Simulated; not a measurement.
```xyz
8

O    -1.8550    0.5016    0.8569
C    -0.8061    0.2157    0.3714
C     0.5426    0.6413    0.0036
C     0.0228   -0.8034   -0.2685
H     0.6678    1.2997   -0.8497
H     1.2813    0.7706    0.7879
H    -0.1872   -1.0767   -1.2974
H     0.4262   -1.6061    0.3401
```

Geometry: PBE0-D4/def2-TZVP.

The calculation used RKS PBE0-D4/def2-TZVPP.

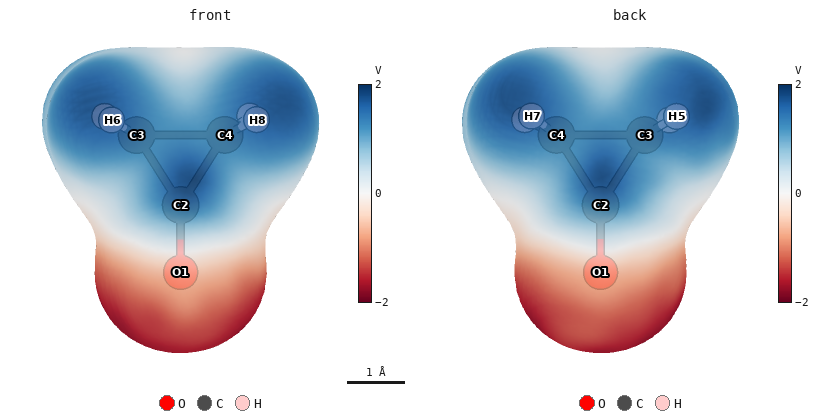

C3H4O. The molecular electrostatic potential painted on the density surface at 0.004 e/bohr³, seen from the front and from behind; the colour scale runs from red (negative) to blue (positive).

Which sites attract a positive test charge, and which a negative one?

A positive charge is drawn to the negative regions and a negative charge to the positive ones. The most negative region (about −1.8 V) lies over O1, the most positive (about +1.8 V) over the C and H atoms. O1 is a likely acceptor of a hydrogen bond.

Timing: a run of the PBE0-D4/def2-TZVPP single point behind this (8 atoms in its input) took 1.1 s of wall time on 4 threads of Arm Neoverse V2. The host was shared with other jobs. The program was a development build.
